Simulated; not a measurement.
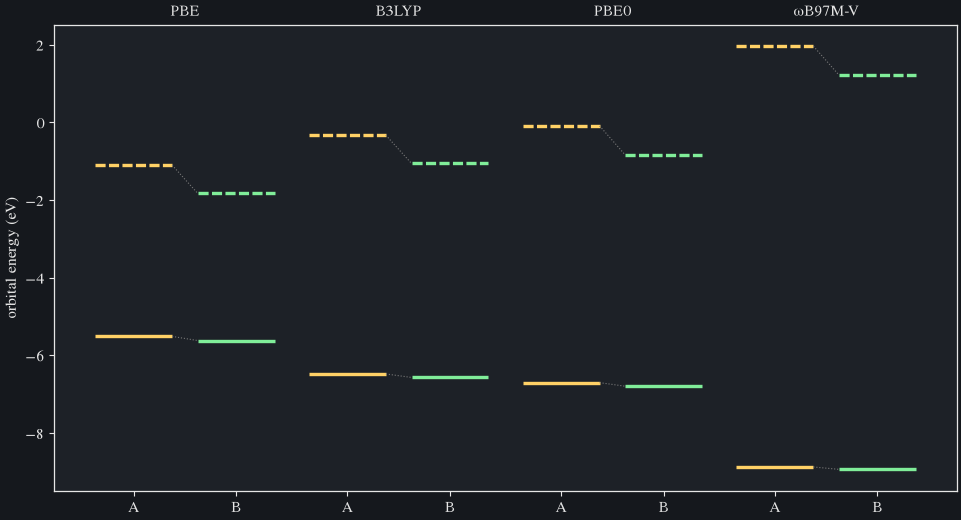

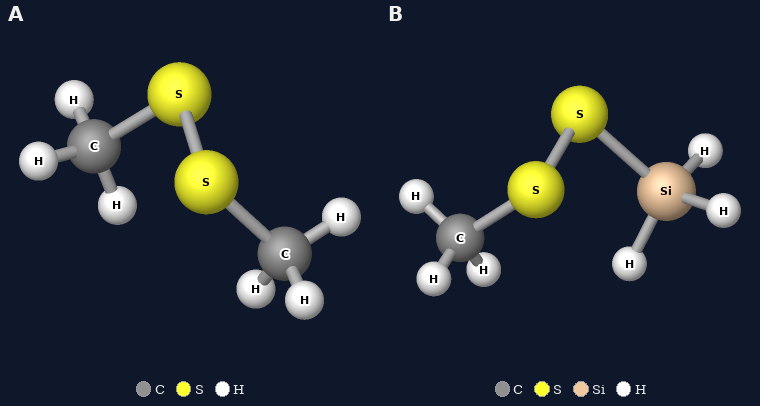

One change: A, C₂H₆S₂ (SMILES CSSC), becomes B, CH₆S₂Si (SMILES CSS[SiH3]). CH₃ on S is replaced by SiH₃. HOMO (solid) and LUMO (dashed) computed in def2-TZVPP at PBE0-D4/def2-TZVP geometries, both minima by their frequencies, gas phase. Empty levels above zero depend strongly on the basis.

What does the change do to HOMO and LUMO?

PBE: the HOMO falls by 0.11 eV, the LUMO falls by 0.73 eV, and the separation goes from 4.41 to 3.79 eV. B3LYP: the HOMO falls by 0.09 eV, the LUMO falls by 0.73 eV, and the separation goes from 6.15 to 5.51 eV. PBE0: the HOMO falls by 0.09 eV, the LUMO falls by 0.75 eV, and the separation goes from 6.61 to 5.95 eV. ωB97M-V: the HOMO falls by 0.06 eV, the LUMO falls by 0.75 eV, and the separation goes from 10.84 to 10.15 eV.

Do the functionals agree on the effect?

They agree on the direction for both levels; the HOMO shift lies between −0.11 and −0.06 eV and the LUMO shift between −0.75 and −0.73 eV, while the separations themselves differ by up to 6.4 eV between functionals.

Known limits of this run: one conformer of each flexible molecule.
